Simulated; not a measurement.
For Cf in [Rn] 5f10 7s2, the spin moment of the 5f shell is fixed at a series of values. All numbers are computed, not measured: scalar-relativistic Kohn-Sham, PBEsol, spin-polarised, spherical densities, finite nucleus (the in-house radial solver). Wanted, and plotted below: the energy and the exchange splitting.

The energy falls with the moment, to −2.17 eV at M = 4 μB, the largest moment run, in line with Hund's first rule (at fractional spins the functional's fractional-spin error adds to the fall). A fit E = −I M²/4 gives an exchange integral I of about 0.54 eV, and the exchange splitting grows nearly in proportion to M, to 2.17 eV (0.54 eV per μB).

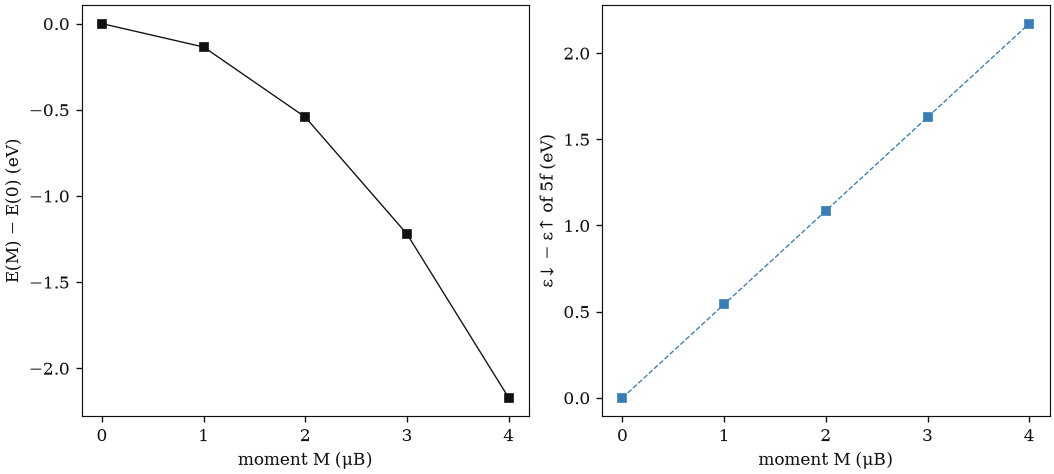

Run times: 5 timed runs behind this needed 0.37 to 0.38 s of wall time each (median 0.37 s), on one thread (processor not recorded).
